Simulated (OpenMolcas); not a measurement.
# C2H6Cl2Si (dichlorodimethylsilane): a chain of runs

We compute the energy (HF/ANO-R0), then a single-point energy (CASSCF(2,2)/ANO-R1), then an energy scan (CASPT2(2,2)/ANO-R1), then the energy along one coordinate (SC-NEVPT2(2,2)/ANO-R1), then an energy scan (MC-PDFT[tPBE](2,2)/ANO-R1) of C2H6Cl2Si (dichlorodimethylsilane). 

Program for the calculation: OpenMolcas 26.06.

## (1) The system as given

C2H6Cl2Si: 11 atoms, total charge 0, spin state singlet. As SMILES, `C[Si](C)(Cl)Cl`. Geometry: relaxed at PBE0-D4/def2-TZVP.

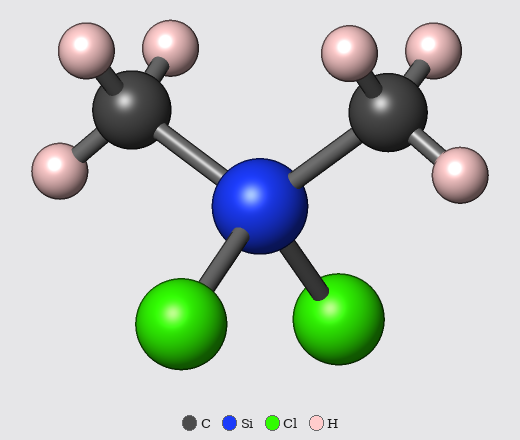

Viewed from a chosen angle; carbon dark grey, silicon blue, chlorine green, hydrogen pink.

## (2) A single-point energy at HF/ANO-R0 (sfX2C) (run 1)

File struct.xyz:

```xyz
11

C     -1.474780     0.260330     0.569630
Si     0.049440     0.400780    -0.470390
C      1.413930    -0.753620     0.009340
Cl    -0.457830     0.039560    -2.432040
Cl     0.750400     2.332220    -0.351670
H     -1.240880     0.476080     1.614990
H     -2.234960     0.966850     0.231850
H     -1.886320    -0.749770     0.503510
H      1.724400    -0.565080     1.039920
H      2.278000    -0.616910    -0.643230
H      1.078600    -1.790430    -0.071900
```

File step1.inp:

```
* C2H6Cl2Si Hartree-Fock
&GATEWAY
Coord=struct.xyz
Basis=ANO-R0
Group=NoSym
&SEWARD
&SCF
PrOrbitals=0
&LOCALISATION
Occupied
Freeze
Pipek-Mezey
&LOCALISATION
FileOrb=$Project.LocOrb
Virtual
Pipek-Mezey
```

Run with:

```bash
export MOLCAS_MEM=1860
pymolcas step1.inp > step1.log
```

Standard output (excerpt; [...] marks lines left out):

```text
--- Start Module: gateway ---
[...]
--- Stop Module: gateway /rc=_RC_ALL_IS_WELL_ ---
[...]
      Basis functions           43
[...]
       Convergence after   9 Iterations
[...]
::    Total SCF energy                              -1290.1041385757
[...]
      Total spin, S                                     0.0000000000
[...]
      Total electronic charge=   66.000000
      Total            charge=   -0.000000
[...]
      Dipole Moment (debye):
      Origin of the operator (angstrom)=    0.0828    0.6716   -0.7882
                   X= -1.3306E-01               Y= -1.0787E+00               Z=  1.2661E+00           Total=  1.6686E+00
      Quadrupole Moment (debye*angstrom):
[...]
--- Start Module: localisation ---
[...]
--- Stop Module: localisation /rc=_RC_ALL_IS_WELL_ ---
--- Start Module: localisation ---
[...]
--- Stop Module: localisation /rc=_RC_ALL_IS_WELL_ ---
[...]
```

Wall time 3.3 s (1 thread of Intel Xeon 6975P-C (Granite Rapids), shared host); peak memory 0.38 GiB.

## (3) The energy at CASSCF(2,2)/ANO-R1 (sfX2C, RICD fitting) (run 2)

struct.xyz is that of step 2.

File step2.input:

```
&GATEWAY
  Coord
  struct.xyz
  Basis
  ANO-R0
  Group
  NoSym

&SEWARD

&RASSCF
  FileOrb
  $CurrDir/step1.LocOrb
  Alter
  2
  1 27 33
  1 34 42
  Spin
  1
  Nactel
  2 0 0
  Inactive
  32
  Ras2
  2
  OrbListing
  Nothing
>>> COPY $Project.RunFile RUNFIL1
>>> COPY $Project.RasOrb INPORB

&GATEWAY
  Coord
  struct.xyz
  Basis
  ANO-R1
  Group
  NoSym
  RICD

&SEWARD
>>> COPY $Project.RunFile RUNFIL2

&EXPBAS

&RASSCF
  FileOrb
  $Project.ExpOrb
  Spin
  1
  Nactel
  2 0 0
  Inactive
  32
  Ras2
  2
  OrbListing
  Nothing
```

Run with:

```bash
export MOLCAS_MEM=1860
pymolcas step2.input > step2.log
```

Standard output (excerpt; [...] marks lines left out):

```text
--- Start Module: gateway ---
[...]
      Basis functions           43
[...]
      Number of active orbitals                  2
[...]
      Spin quantum number                      0.0
[...]
      Active orbitals                            2
[...]
      Number of CSFs                             3
[...]
      Number of root(s) required                 1
[...]
      Convergence after 10 iterations
[...]
      printout of CI-coefficients larger than  0.05 for root  1
      energy=   -1290.114816
      conf/sym  11     Coeff  Weight
             1  20   0.99560 0.99121
             3  02  -0.09375 0.00879
      Natural orbitals and occupation numbers for root  1
      sym 1:   1.982422   0.017578
      ************************************************************************************************************************
      *                                                    Final results                                                     *
[...]
::    RASSCF root number  1 Total energy:  -1290.11481598
[...]
      Basis functions          112
[...]
      Convergence after 15 iterations
[...]
::    RASSCF root number  1 Total energy:  -1290.83805175
[...]
      Total electronic charge=   66.000000
      Total            charge=   -0.000000
[...]
```

It took 14 s on 1 thread of Intel Xeon 6975P-C (Granite Rapids), shared host; peak memory 0.39 GiB.

## (4) The energy along one coordinate at CASPT2(2,2)/ANO-R1 (sfX2C, RICD fitting, ipea shift 0.25 Eh, pt2 variant SS) (run 3)

File step3.inp:

```
* C2H6Cl2Si CASPT2
>>> COPY $CurrDir/step2.RasOrb $Project.RasOrb
>>> ForEach K in (1, 2, 3, 4, 5, 6, 7, 8, 9)

&GATEWAY
 COORD
 $CurrDir/point$K.xyz
 BASIS
 ANO-R1
 GROUP
 NoSym
 RICD

&SEWARD

&RASSCF
 FILEORB
 $Project.RasOrb
 SPIN
 1
 NACTEL
 2 0 0
 INACTIVE
 32
 RAS2
 2
 ORBLISTING
 Nothing

&CASPT2
 IMAGINARY
 0.2
 FROZEN
 17
>>> EndDo
```

Run with:

```bash
export MOLCAS_MEM=1860
pymolcas step3.inp > step3.log
```

Standard output:

```text
--- Start Module: gateway ---

                                              &GATEWAY

                       available to each process: 1.9 GB of memory, 1 thread

++    Symmetry information:
      ---------------------

                    Character Table for C1

                             E
                    a        1  x, y, xy, Rz, z, xz, Ry, yz, Rx, I
--

++    Basis set information:
      ----------------------

      Basis set label: C.ANO-R...3S2P1D.

      Electronic valence basis set:
      ------------------
      Associated Effective Charge   6.000000 au
      Associated Actual Charge      6.000000 au
      Nuclear Model: Finite nucleus - Gaussian distribution
        Gaussian exponent, Xi/bohr**(-2):  6.80775E+08

      Shell  nPrim  nBasis  Cartesian Spherical Contaminant
         s      12       3        X
         p       7       2        X
         d       3       1                 X

      Basis set label: SI.ANO-R...4S3P1D.

      Electronic valence basis set:
      ------------------
      Associated Effective Charge  14.000000 au
      Associated Actual Charge     14.000000 au
      Nuclear Model: Finite nucleus - Gaussian distribution
        Gaussian exponent, Xi/bohr**(-2):  4.34677E+08

      Shell  nPrim  nBasis  Cartesian Spherical Contaminant
         s      16       4        X
         p      11       3        X
         d       7       1                 X

      Basis set label: C.ANO-R...3S2P1D.

      Electronic valence basis set:
      ------------------
      Associated Effective Charge   6.000000 au
      Associated Actual Charge      6.000000 au
      Nuclear Model: Finite nucleus - Gaussian distribution
        Gaussian exponent, Xi/bohr**(-2):  6.80775E+08

      Shell  nPrim  nBasis  Cartesian Spherical Contaminant
         s      12       3        X
         p       7       2        X
         d       3       1                 X

      Basis set label: CL.ANO-R...4S3P1D.

      Electronic valence basis set:
      ------------------
      Associated Effective Charge  17.000000 au
      Associated Actual Charge     17.000000 au
      Nuclear Model: Finite nucleus - Gaussian distribution
        Gaussian exponent, Xi/bohr**(-2):  3.84638E+08

      Shell  nPrim  nBasis  Cartesian Spherical Contaminant
         s      17       4        X
         p      11       3        X
         d       7       1                 X

      Basis set label: H.ANO-R...2S1P.

      Electronic valence basis set:
      ------------------
      Associated Effective Charge   1.000000 au
      Associated Actual Charge      1.000000 au
      Nuclear Model: Finite nucleus - Gaussian distribution
        Gaussian exponent, Xi/bohr**(-2):  2.12482E+09

      Shell  nPrim  nBasis  Cartesian Spherical Contaminant
         s       7       2        X
         p       4       1        X
--

++    Molecular structure info:
      -------------------------

                    ************************************************
                    **** Cartesian Coordinates / bohr, angstrom ****
                    ************************************************

     Center  Label                x              y              z                     x              y              z
        1      C1              -2.499650       0.518424       0.880425             -1.322758       0.274338       0.465901
        2      SI2              0.093428       0.757364      -0.888908              0.049440       0.400780      -0.470390
        3      C3               2.671940      -1.424135       0.017650              1.413930      -0.753620       0.009340
[... 7 lines of this table left out ...]
       11      H11              2.038259      -3.383422      -0.135871              1.078600      -1.790430      -0.071900

                    ***************************************
                    *    InterNuclear Distances / bohr    *
                    ***************************************

               1 C1            2 SI2           3 C3            4 CL4           5 CL5           6 H6
    1 C1       0.000000
    2 SI2      3.148284        0.000000
    3 C3       5.591357        3.497072        0.000000
    4 CL4      5.732223        3.889290        6.003549        0.000000
[... 6 lines of this table left out ...]
   11 H11      6.070410        4.636329        2.064928        6.346707        7.833189        6.655763

               7 H7            8 H8            9 H9           10 H10          11 H11
    7 H7       0.000000
    8 H8       3.349741        0.000000
    9 H9       7.954181        6.654815        0.000000
   10 H10      8.896903        7.837360        3.349751        0.000000
   11 H11      7.953787        5.746509        3.356424        3.349737        0.000000

                    *******************************************
                    *    InterNuclear Distances / angstrom    *
                    *******************************************

               1 C1            2 SI2           3 C3            4 CL4           5 CL5           6 H6
    1 C1       0.000000
    2 SI2      1.666000        0.000000
    3 C3       2.958818        1.850571        0.000000
    4 CL4      3.033362        2.058124        3.176941        0.000000
[... 6 lines of this table left out ...]
   11 H11      3.212323        2.453440        1.092713        3.358533        4.145145        3.522078

[... 157 lines left out ...]
      Convergence after 11 iterations
[... 12 lines left out ...]
      conf/sym  11     Coeff  Weight
[... 14 lines left out ...]
      RASSCF energy for state  1                  -1290.81508662
[... 42 lines left out ...]
      Dipole Moment (debye):
[... 123 lines left out ...]
      Imaginary shift                            0.20
[... 51 lines left out ...]
      Total energy:           -1291.4733121245
[... 308 lines left out ...]
                                         RASSCF iterations: Energy and convergence statistics
[... 22 lines left out ...]
      energy=   -1290.838064
[... 11 lines left out ...]
++    Final optimization conditions:
[... 17 lines left out ...]
      Von Neumann Entropy (Root   1) =  0.06421
[... 110 lines left out ...]
 ###    WARNING: User changed nr of frozen orbitals.                         ###
[... 89 lines left out ...]
      Reference energy:       -1290.8380637950
[... 245 lines left out ...]
      Nuclear repulsion energy =  359.17656347
[... 90 lines left out ...]
      printout of CI-coefficients larger than  0.05 for root  1
[... 9 lines left out ...]
      *                                                    Final results                                                     *
[... 19 lines left out ...]
::    RASSCF root number  1 Total energy:  -1290.83286466
[... 99 lines left out ...]
      Spin density orbitals for root   1 are written to the SPDORB.1 file
[... 98 lines left out ...]
  FINAL CASPT2 RESULT:
[... 26 lines left out ...]
::    CASPT2 Root  1     Total energy:  -1291.48550696
[... 308 lines left out ...]
      Note: transformation to natural orbitals
[... 8 lines left out ...]
      Natural orbitals and occupation numbers for root  1
[... 20 lines left out ...]
      Final state energy(ies):
[... 101 lines left out ...]
      Natural orbitals for root   1 are written to the RASORB.1 file
[... 72 lines left out ...]
 Compute H0 matrices for state    1
[... 34 lines left out ...]
      Reference weight:           0.79831
[... 318 lines left out ...]
      Convergence after 10 iterations
[... 12 lines left out ...]
      conf/sym  11     Coeff  Weight
[... 14 lines left out ...]
      RASSCF energy for state  1                  -1290.76445601
[... 42 lines left out ...]
      Dipole Moment (debye):
[... 124 lines left out ...]
      Imaginary shift                            0.20
[... 49 lines left out ...]
      Total energy:           -1291.4106584675
[... 309 lines left out ...]
                                         RASSCF iterations: Energy and convergence statistics
[... 22 lines left out ...]
      energy=   -1290.727587
[... 11 lines left out ...]
++    Final optimization conditions:
[... 17 lines left out ...]
      Von Neumann Entropy (Root   1) =  0.60778
[... 111 lines left out ...]
 ###    WARNING: User changed nr of frozen orbitals.                         ###
[... 86 lines left out ...]
      Reference energy:       -1290.7275869476
[... 246 lines left out ...]
      Nuclear repulsion energy =  328.60781465
[... 90 lines left out ...]
      printout of CI-coefficients larger than  0.05 for root  1
[... 9 lines left out ...]
      *                                                    Final results                                                     *
[... 19 lines left out ...]
::    RASSCF root number  1 Total energy:  -1290.70737182
[... 100 lines left out ...]
      Spin density orbitals for root   1 are written to the SPDORB.1 file
[... 96 lines left out ...]
  FINAL CASPT2 RESULT:
[... 27 lines left out ...]
::    CASPT2 Root  1     Total energy:  -1291.34564429
[... 307 lines left out ...]
      Note: transformation to natural orbitals
[... 8 lines left out ...]
      Natural orbitals and occupation numbers for root  1
[... 20 lines left out ...]
      Final state energy(ies):
[... 102 lines left out ...]
      Natural orbitals for root   1 are written to the RASORB.1 file
[... 72 lines left out ...]
 Compute H0 matrices for state    1
[... 31 lines left out ...]
      Reference weight:           0.80043
[... 320 lines left out ...]
      Convergence after  6 iterations
[... 12 lines left out ...]
      conf/sym  11     Coeff  Weight
[... 14 lines left out ...]
      RASSCF energy for state  1                  -1290.69930185
[... 42 lines left out ...]
      Dipole Moment (debye):
[... 50 lines left out ...]
      NBO located      1.017 non-bonded electrons on atom CL4
      NBO located      1.006 non-bonded electrons on atom CL4
      NBO located      0.998 non-bonded electrons on atom CL4
      NBO located      1.000 non-bonded electrons on atom CL4
      NBO located      1.000 non-bonded electrons on atom CL4
      NBO located      1.000 non-bonded electrons on atom CL4
      NBO located      1.000 non-bonded electrons on atom CL4
      NBO located      0.992 non-bonded electrons on atom CL5
      NBO located      0.998 non-bonded electrons on atom CL5
      NBO located      1.000 non-bonded electrons on atom CL5
      NBO located      1.000 non-bonded electrons on atom CL5
      NBO located      1.000 non-bonded electrons on atom CL5
      NBO located      1.000 non-bonded electrons on atom CL5
      The remaining   16.304 electrons are to be considered as diffuse
--

--

      Average orbitals are written to the RASORB file
      Natural orbitals for root   1 are written to the RASORB.1 file
      Spin density orbitals for root   1 are written to the SPDORB.1 file

--- Stop Module: rasscf /rc=_RC_ALL_IS_WELL_ ---
--- Module rasscf spent 3 seconds ---

--- Start Module: caspt2 ---

                                              &CASPT2

                       available to each process: 1.9 GB of memory, 1 thread

 ###############################################################################
 ###    WARNING: User changed nr of frozen orbitals.                         ###
 ###############################################################################

++    Wave function specifications:
      -----------------------------

      Number of closed shell electrons          30
      Number of electrons in active shells       2
      Max number of holes in RAS1 space          0
      Max number of electrons in RAS3 space      0
      Number of inactive orbitals               15
      Number of active orbitals                  2
      Number of secondary orbitals              78
      Spin quantum number                      0.0
      State symmetry                             1
      Number of CSFs                             3
      Number of CASSCF root(s) available         1
      CASPT2 state passed to geometry opt.       1
      A file JOBMIX will be created
      This is a CASSCF or RASSCF reference function
--

++    Orbital specifications:
      -----------------------

      Symmetry species                           1
                                                 a
      Frozen orbitals                           17
      Inactive orbitals                         15
      Active orbitals                            2
      Secondary orbitals                        78
      Deleted orbitals                           0
      Number of basis functions                112
--

++    CASPT2 specifications:
      ----------------------

      Type of calculation                        SS-CASPT2
      Fock operator                              state-specific
      IPEA shift                                 0.25
      Real shift                                 0.00
      Imaginary shift                            0.20
      The input orbitals will be transformed to quasi-canonical
--

--------------------------------------------------------------------------------
 Estimated memory requirements:
  POLY3 :                   250070
  RHS:                     1025540
  SIGMA :                   989440
  PRPCTL:                        0
 Available workspace:    232482498

++ CASPT2 computation for group   1

********************************************************************************
 Multi-State initialization phase begins for group   1
--------------------------------------------------------------------------------
********************************************************************************
 Compute H0 matrices for state    1
--------------------------------------------------------------------------------
--------------------------------------------------------------------------------
 H0 matrices have been computed.

********************************************************************************
  CASPT2 EQUATION SOLUTION
--------------------------------------------------------------------------------

  Total nr of CASPT2 parameters:
   Before reduction:      925470
   After  reduction:      910722

 Variance of |WF0>:       1.7701270497

 The contributions to the second order correlation energy in atomic units.
-----------------------------------------------------------------------------------------------------------------------------
  IT.      VJTU        VJTI        ATVX        AIVX        VJAI        BVAT        BJAT        BJAI        TOTAL       RNORM
-----------------------------------------------------------------------------------------------------------------------------
   1    -0.000000   -0.000004   -0.000000   -0.007013   -0.017509   -0.000016   -0.050764   -0.555287   -0.630593    0.001223
   2    -0.000000   -0.000004   -0.000000   -0.007059   -0.017519   -0.000016   -0.050798   -0.555310   -0.630706    0.000126
   3    -0.000000   -0.000004   -0.000000   -0.007060   -0.017518   -0.000016   -0.050797   -0.555308   -0.630702    0.000012
-----------------------------------------------------------------------------------------------------------------------------

  FINAL CASPT2 RESULT:

      Reference energy:       -1290.6993018538
      E2 (Non-variational):      -0.6307006118
      Shift correction:          -0.0043327332
      E2 (Variational):          -0.6350333450
      Total energy:           -1291.3343351988
      Residual norm:              0.0000008465
      Reference weight:           0.80070

      Contributions to the CASPT2 correlation energy
      Active & Virtual Only:         -0.0000161500
      One Inactive Excited:          -0.0578560729
      Two Inactive Excited:          -0.5728283889

++ Denominators, etc.
--------------------------------------------------------------------------------------------------------------
 Report on small energy denominators, large coefficients, and large energy contributions.
CASE  SYMM ACTIVE-MIX  NON-ACTIVE INDICES          DENOMINATOR     RHS VALUE       COEFFICIENT     CONTRIBUTION
AIVX     1  Mu1.0003  In1.021 Se1.056               1.71894220     -0.04741218      0.02713384     -0.00128647
BJAIP    1  Se1.051 In1.025 Se1.051 In1.025         2.17289774      0.05867738     -0.02677735     -0.00157123
BJAIP    1  Se1.068 In1.026 Se1.068 In1.026         2.73483106      0.07498229     -0.02727164     -0.00204489
BJAIM    1  Se1.059 In1.030 Se1.060 In1.032         2.37877896      0.06593630     -0.02752398     -0.00181483
--

   (Skipping property calculation,
    use PROP keyword to activate)
--

  Total CASPT2 energies:
::    CASPT2 Root  1     Total energy:  -1291.33433520

  A NEW JOBIPH FILE NAMED 'JOBMIX' IS PREPARED.
********************************************************************************
--- Stop Module: caspt2 /rc=_RC_ALL_IS_WELL_ ---
--- Module caspt2 spent 1 second ---

>>> END FOREACH

.##################.
.# Happy landing! #.
.##################.

    Timing: Wall=93.83 User=85.89 System=7.22
```

Run time: 95 s. Hardware: 1 thread of Intel Xeon 6975P-C (Granite Rapids), shared host; peak memory 0.1 GiB.

The scan, from its lowest point:

| Si2–C1 (Å) | energy (kJ/mol) |
| --- | --- |
| 1.666 | 52.2 |
| 1.851 | 0.0 |
| 2.036 | 20.2 |
| 2.313 | 100.0 |
| 2.683 | 216.7 |
| 3.146 | 323.8 |
| 3.701 | 387.4 |
| 4.441 | 412.0 |
| 5.552 | 417.1 |

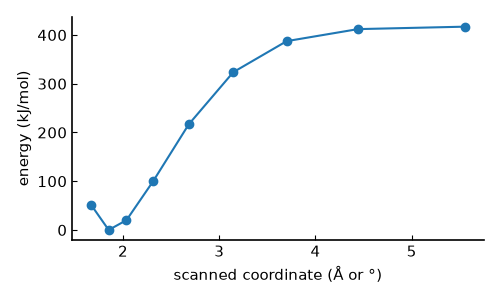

Energy along the scan.

[end of part 1 of 3]
